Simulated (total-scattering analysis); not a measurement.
# Ethanol: G(r) peak by peak

108 atoms of ethanol at 300 K were simulated by ab initio molecular dynamics, DFT, revPBE-D3(BJ), Gaussian and plane waves, DZVP-MOLOPT-SR basis, GTH potentials, 400 Ry, CSVR thermostat, no spin, fixed volume, run in CP2K. The density is 0.79 g/cm³. All curves are averages over 0.5 ps. That is long enough for bond lengths and angles, too short for slow changes of the network. It starts from the last frame of a classical run.

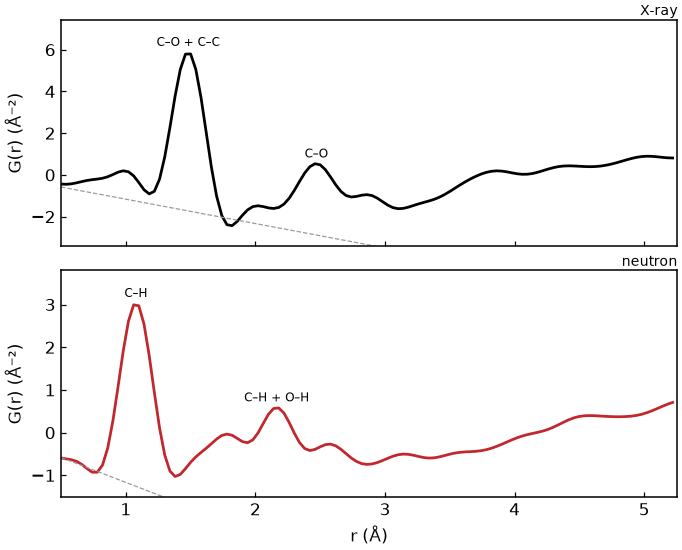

In the X-ray curve the peak at 1.48 Å comes mainly from C–O and C–C pairs together and that at 2.47 Å from C–O pairs. In the neutron curve the peak at 1.08 Å comes mainly from C–H pairs and that at 2.16 Å from C–H and O–H pairs together. X-rays bring out C–O (28 % of their weight at Q = 0, 4 % for neutrons), neutrons H–H (46 % against 5 %). Hydrogen is taken as deuterium. The dashed line is −4πρ₀r, with 0.0929 atoms per Å³; G(r) runs along it at small r, where there are no pairs. The curves include the broadening of a measurement up to Q = 20 Å⁻¹ with a Lorch window.

Cost of the run (CP2K, dynamics, revPBE-D3(BJ), H6C2O, 108 atoms, basis DZVP): 2.3 h of wall time on 4 MPI ranks of Arm Neoverse V1, shared host.
